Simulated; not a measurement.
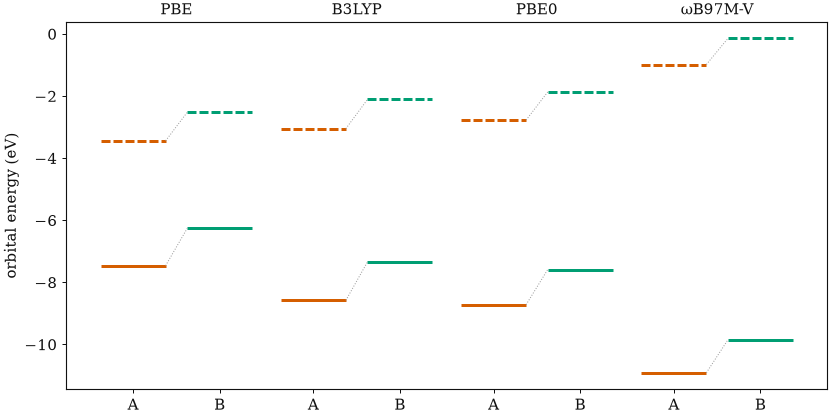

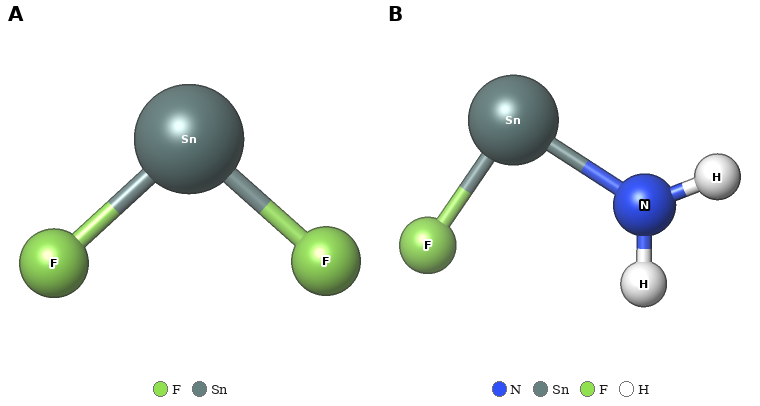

One change: A, SnF₂ (SMILES [F][Sn][F]), becomes B, SnNH₂F (SMILES [NH2][Sn][F]). F on Sn is replaced by NH₂. HOMO (solid) and LUMO (dashed) computed in def2-TZVPP at PBE0-D4/def2-TZVP geometries, both minima by their frequencies, gas phase.

### What does the change do to HOMO and LUMO?

PBE: the HOMO rises by 1.20 eV, the LUMO rises by 0.92 eV, and the separation goes from 4.02 to 3.74 eV. B3LYP: the HOMO rises by 1.24 eV, the LUMO rises by 0.94 eV, and the separation goes from 5.53 to 5.23 eV. PBE0: the HOMO rises by 1.13 eV, the LUMO rises by 0.90 eV, and the separation goes from 5.95 to 5.72 eV. ωB97M-V: the HOMO rises by 1.07 eV, the LUMO rises by 0.84 eV, and the separation goes from 9.93 to 9.71 eV.

### Do the functionals agree on the effect?

They agree on the direction for both levels; the HOMO shift lies between 1.07 and 1.24 eV and the LUMO shift between 0.84 and 0.94 eV, while the separations themselves differ by up to 6.0 eV between functionals.

Known limits of this run: core potentials past krypton; spin-orbit coupling is left out, and with Sn it can shift these values.
